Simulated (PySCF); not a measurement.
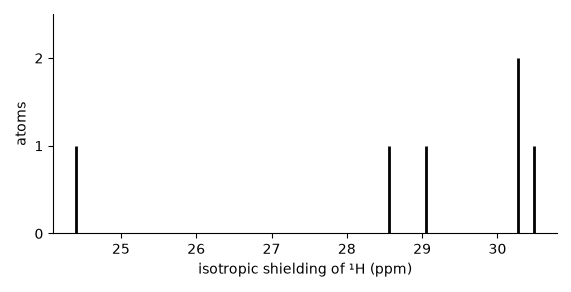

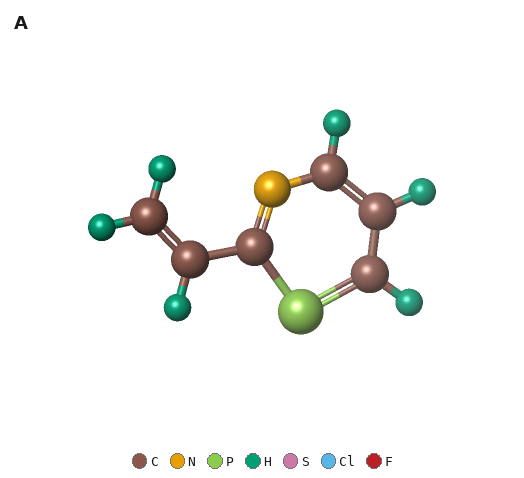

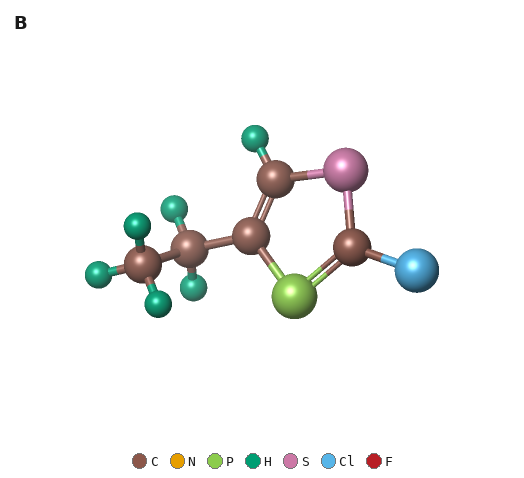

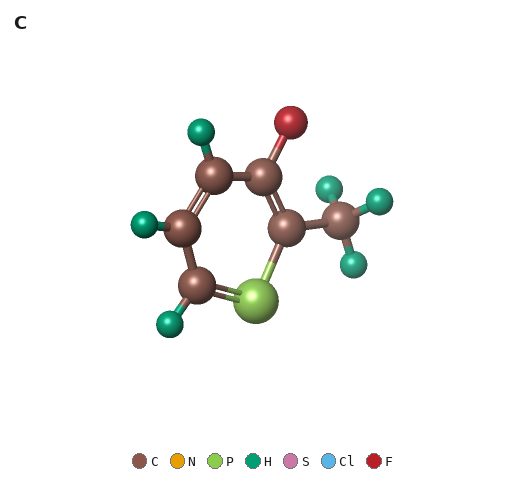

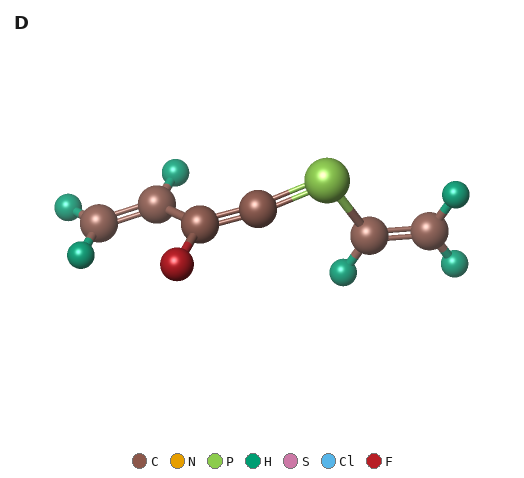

The sticks are computed shieldings of one of the molecules, for one fixed geometry (GFN2-xTB) with near-equal lines merged to their mean. Low shielding means a high chemical shift. Method: GIAO PBE0/pcSseg-1 NMR shielding, non-relativistic, gas phase (PySCF 2.14.0).

**Which molecule gives this pattern?**

B, `CCc1csc(Cl)p1`. Its 6 H atoms give lines at 24.40, 28.56, 29.06, 30.28 (2 atoms), 30.49 ppm.

The geometry is semi-empirical. Around P such bond lengths and angles can be off by a tenth of an ångström or more and by several degrees, and values that hang on the shape move with them.

Time and hardware: 4 timed runs behind this (PBE0/pcSseg-1 NMR shielding; inputs of 14 atoms) took 72 s to 1.8 min of wall time each, on one thread (processor not recorded).
